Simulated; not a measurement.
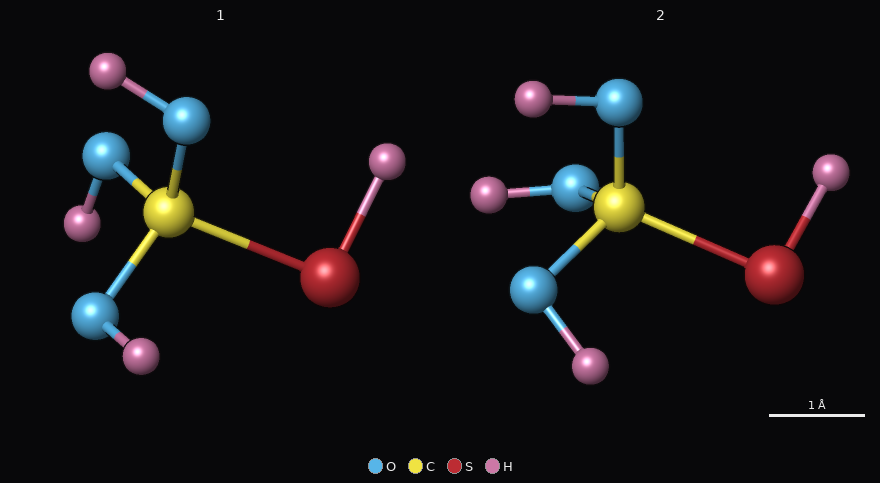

Two geometries of CH4O3S (coarse preliminary run), drawn at one scale. One is the start of a relaxation, the other its converged end. The picture is a ball-and-stick view, seen at a tilt.

Computed with RKS PBE-D4/def2-SVP. Settings: force threshold 0.03 eV/Å; at most 200 steps.

Which geometry has the lower energy?

Answer. Structure 1 is the relaxed one. The start comes from a force field. An H atom moves most after the best rigid fit: 0.62 Å. Largest moves by element: H 0.62 Å, O 0.52 Å, S 0.39 Å, C 0.13 Å. Near-neighbour distances that change, for instance: C–S 1.783 → 1.883 Å, H–O 0.915 → 0.977 Å, H–O 1.031 → 0.978 Å, C–O 1.333 → 1.384 Å. Bond angles that change, for instance: O–C–O 106.9° → 114.2°, O–C–O 113.9° → 107.9°, C–O–H 102.3° → 106.7°. Among other motions, groups turn about C–O by about 80°, C–O by about 55°, C–O by about 45°. The energy falls by 83.0 kJ/mol in 13 accepted moves (16 points after the start). The largest force component goes from 4.2 to 0.013 eV/Å. The line search rejected the trial steps at points 6, 11, 14 of the run, counted from 0. The run took 17 s on 4 threads of Arm Neoverse V1, on a shared host.
